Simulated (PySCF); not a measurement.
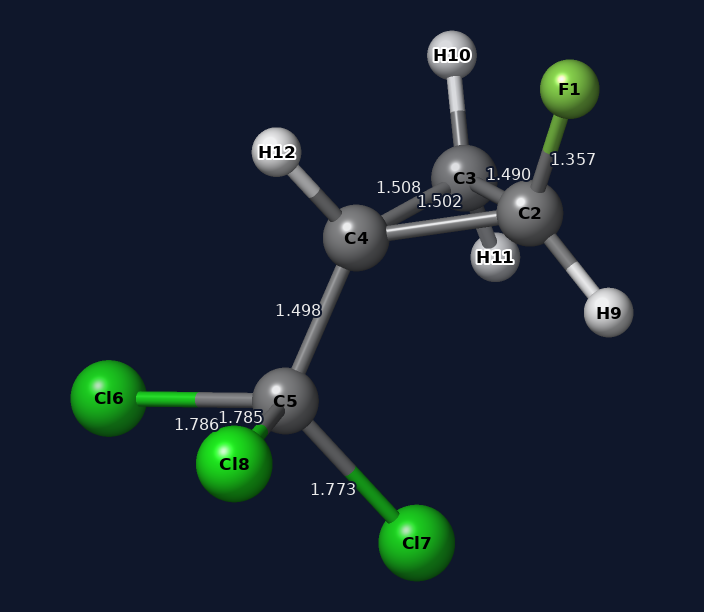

Bond lengths are marked in Å; every bond is drawn as one stick. Computed geometry: GFN2-xTB optimisation. No frequency run is at hand to confirm it as a minimum.

**Which of the marked bonds are single, double, triple or aromatic?**

F1–C2 single; C2–C3 single; C2–C4 single; C3–C4 single; C4–C5 single; C5–Cl6 single; C5–Cl7 single; C5–Cl8 single.

**Write the SMILES.**

F[C@@H]1C[C@H]1C(Cl)(Cl)Cl

Timing: a run of the PBE0/pcSseg-1 NMR shielding calculation behind this (12 atoms in its input) took 19 s (wall time) on one thread of Arm Neoverse V2, with a peak memory of 0.81 GiB. The host was shared with other jobs.
